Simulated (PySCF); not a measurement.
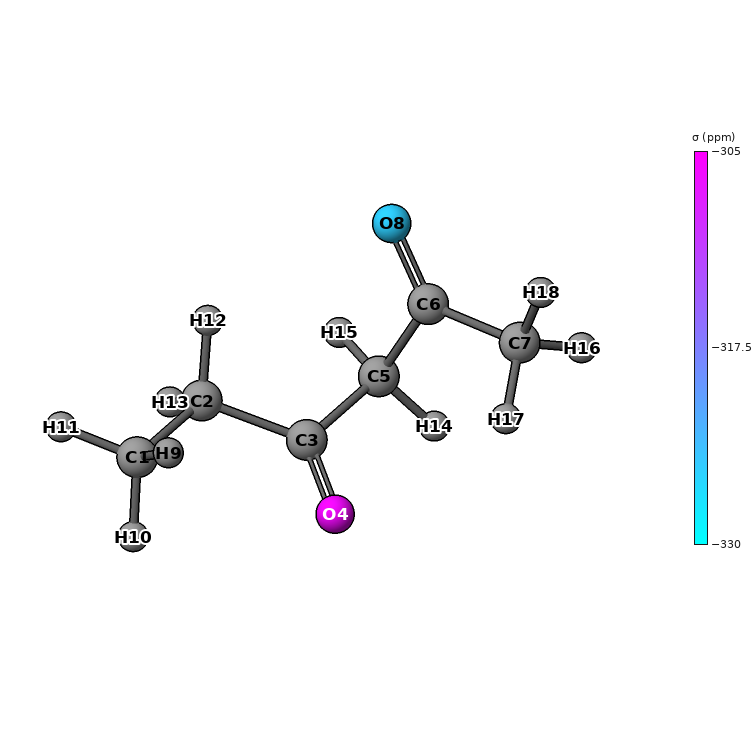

Atoms are coloured by their isotropic NMR shieldings (O only, the others grey). The geometry was computed by an optimisation with PBE0-D3(BJ)/def2-SVP. No frequency run is at hand to confirm it as a minimum. Properties computed with GIAO PBE0/pcSseg-1 NMR shielding, non-relativistic, IEF-PCM benzene (PySCF 2.14.0).

List the isotropic NMR shieldings of the O atoms.

```csv
atom,σ (ppm)
O4,−306.1
O8,−325.3
```

The PBE0/pcSseg-1 NMR shielding run behind this (18 atoms in its input) took 42 s of wall time on one thread (processor not recorded).
